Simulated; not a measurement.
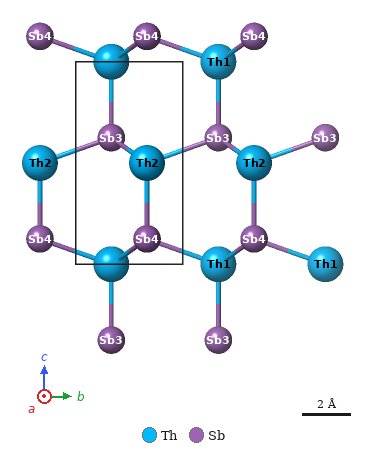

A crystal of ThSb (built on the wurtzite type) (coarse preliminary run), before the relaxation. Style: ball-and-stick. Shown: the cell of the calculation, repeated 1 × 2 × 1 with one cell outlined, along the a axis.

Case: volume 50.235 Å^3/atom.

Method: DFT PBEsol, scalar-relativistic, plane waves, PAW.

The input:
```yaml
crystal:
  lattice:
    - [5.2130826848, 0.0, 0.0]
    - [-2.6065413424, 4.5146620371, 0.0]
    - [0.0, 0.0, 8.5378258206]
  atoms:
    - { symbol: Th, position: [0.6666666667, 0.3333333333, 0.0] }
    - { symbol: Th, position: [0.3333333333, 0.6666666667, 0.5] }
    - { symbol: Sb, position: [0.6666666667, 0.3333333333, 0.6252] }
    - { symbol: Sb, position: [0.3333333333, 0.6666666667, 0.1252] }
basis:
  ecutwfc: 420
  ecutrho_ratio: 4
kpoints:
  mp_grid: { grid: [4, 4, 2] }
hamiltonian:
  xc: pbesol
scf:
  occupations: { method: gaussian, width: 0.05 }
output:
  forces: true
  stress: true
  eigenvalues: true
relax:
  f_tol: 0.04
  max_steps: 40
  cell: { stress_tol: 0.4, fix: [volume] }
```

Run as
```bash
dft run input.yaml --threads 4 --pin off --max-ram 8192MiB --backend cpu --events-out ev --progress --plain --runs-dir out
```

**Predict the outcome.**

The atoms keep their places relative to the cell (all moves are under 0.005 Å). The drawn cell changes at constant volume: a = b 5.213 → 5.227 Å (+0.3 %), c 8.538 → 8.491 Å (−0.5 %). Some distances before and after: Th1–Sb3 3.200 → 3.181 Å, Th1–Sb4 3.194 → 3.200 Å. The space group stays P6_3mc (No. 186). The energy falls by 0.6 meV per atom in 1 accepted move (2 points after the start). Largest force component: 0.043 eV/Å at the start, 0.014 eV/Å at the end. The pressure goes from −5.66 to −5.65 GPa. At 1 point the geometry stayed and the basis and grid were re-selected for the new cell (energy shift of less than 0.05 meV per atom at most each time).

Step by step:

```json
{"step": "0", "E − E(0), meV/atom": "0.00", "largest force component, eV/Å": "0.0434", "pressure, GPa": "-5.66", "note": ""}
{"step": "1", "E − E(0), meV/atom": "-0.56", "largest force component, eV/Å": "0.0136", "pressure, GPa": "-5.65", "note": ""}
{"step": "2", "E − E(0), meV/atom": "-0.56", "largest force component, eV/Å": "0.0136", "pressure, GPa": "-5.65", "note": "same geometry, new basis"}
```

Final geometry:

```
Th Sb
1.0
     5.22739    0.00000    0.00000
    -2.61370    4.52706    0.00000
     0.00000    0.00000    8.49114
Th Sb
2 2
Direct
  0.66667 0.33333 0.99990
  0.33333 0.66667 0.49990
  0.66667 0.33333 0.62530
  0.33333 0.66667 0.12530
```

Time and hardware: the PBEsol fixed-volume relaxation behind this (4 atoms in its input) took 8 s of wall time on 4 threads of Intel Xeon Platinum 8259CL (Skylake/Cascade Lake). The host was shared, and the program was a development build.
